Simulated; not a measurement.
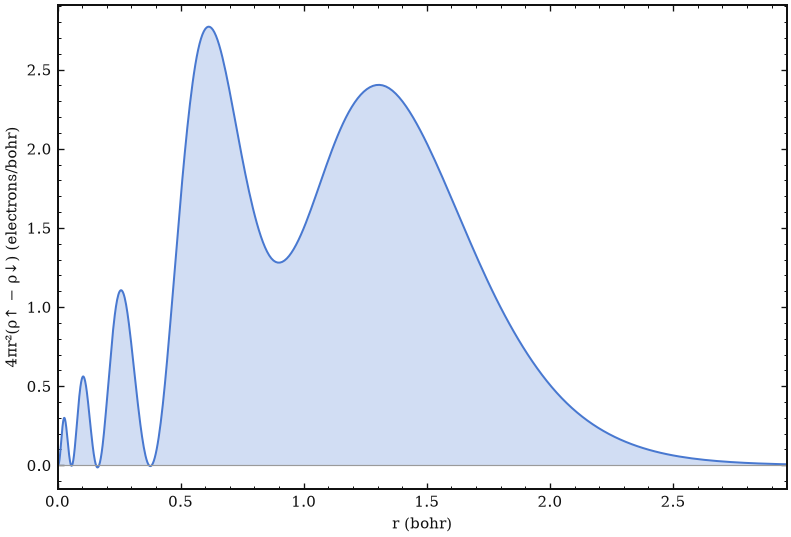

The americium ion Am¹²⁺; electrons: [Kr] 4d10 4f14 5s2 5p5 5d10 6s2 6p4 (high spin). Theory: scalar-relativistic Kohn-Sham, PBEsol, spin-polarised, spherical densities, finite nucleus (computed with the in-house radial solver).

The plot shows the radial spin density.

### Read the plot.

The curve integrates to 3 unpaired electrons, held by 5p (+1) and 6p (+2). Its largest value, 2.77 electrons/bohr, lies near r = 0.61 bohr. Regions of the opposite sign are negligible.

The run behind this took 0.38 s (wall time) on one thread (processor not recorded).
